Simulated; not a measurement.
# Bands of 2H-MoTe₂ bilayer, 2H (AA') along high-symmetry lines in an electric field

2H-MoTe₂ bilayer, 2H (AA'), a = 3.500 Å in the plane. A PBE calculation by the program (a plane-wave cutoff of 420 eV and 18 × 18 × 1 k-points). The field stands at right angles to the layer. Each panel has its zero at its own valence-band top.

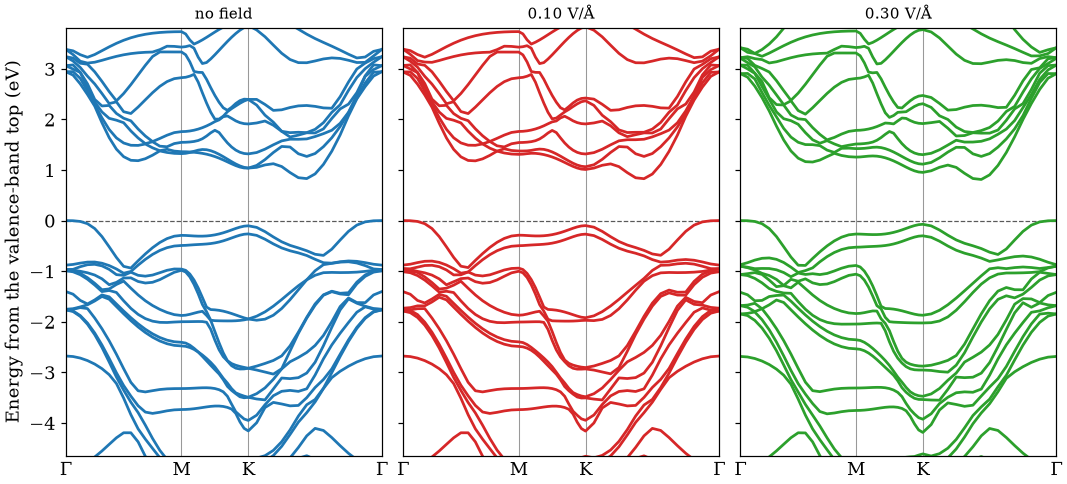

| field | gap on the path (eV) | smallest vertical gap (eV) | valence top | conduction bottom |
| --- | --- | --- | --- | --- |
| no field | 0.83 | 1.14 | Γ | between K and Γ (about 44 % of the way from K) |
| 0.10 V/Å | 0.83 | 1.11 | Γ | between K and Γ (about 44 % of the way from K) |
| 0.30 V/Å | 0.81 | 1.03 | Γ | between K and Γ (about 44 % of the way from K) |

The gap on this path changes by less than 0.02 eV. Spin–orbit coupling is left out.

Measured cost of the runs behind these results (PBE-D3(BJ), Te2Mo, 6 atoms, k-mesh 18×18×1, cutoff 420 eV), all on 4 threads of Intel Xeon at 2.50GHz (Skylake/Cascade Lake), shared host:

| run | runs | wall time |
| --- | --- | --- |
| SCF, bands and DOS | 1 | 62 s |
| SCF and bands | 2 | 63 to 68 s each |
